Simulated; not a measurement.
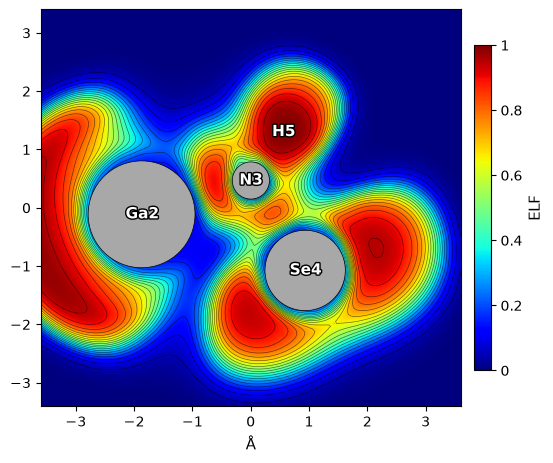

*ClGaHNSe (SMILES Cl[Se][NH][Ga]). ELF on the plane of atoms Ga2, N3 and Se4. Grey discs cover the atomic cores.*

Geometry: B3LYP-D3(BJ)/def2-SVP.

All numbers below come from isolated molecule in a Gaussian basis; Kohn-Sham density functional theory, functional PBE0.

Input

```
crystal:
  periodic: [false, false, false]
  atoms:
    - {symbol: Cl, position_ang: [0.343429, 1.163539, 2.420098]}
    - {symbol: Ga, position_ang: [1.610110, 0.773926, -1.342280]}
    - {symbol: "N", position_ang: [0.014928, -0.066098, -0.568268]}
    - {symbol: Se, position_ang: [0.569826, -0.644051, 1.045489]}
    - {symbol: H, position_ang: [-0.998633, -0.085254, -0.697719]}
basis:
  gaussian:
    orbitals: def2-TZVPD
output: {forces: true, orbitals: {seedname: orbitals}}
hamiltonian:
  xc: {name: PBE0}
```

Launched as:

```sh
dft run input.yaml --threads 1 --pin off --max-ram 2610MiB --events-out events.jsonl --progress --plain --runs-dir runs
```

**What does the map show?**

- The section cuts through Ga, N, Se and H sites.
- Se–N (1.80 Å): the ELF peaks at about 0.80 between the atoms, as expected for localised, covalent bonding.
- Ga–N (1.96 Å): the ELF peaks at about 0.90 in the valence shell of N, 0.6 Å from its nucleus, and is about 0.30 at the midpoint.
- N–H (1.02 Å): the ELF climbs to about 1 towards the hydrogen, as it does in any bond to H; a covalent bond by its length.
- The ELF also peaks beside Se4, away from the bonds: lone-pair regions.

Time and hardware: the run behind this (5 atoms in its input) took 7.5 s (wall time) on one thread of AMD EPYC 9R45 (Zen 5). The host was shared, and the program was a development build.
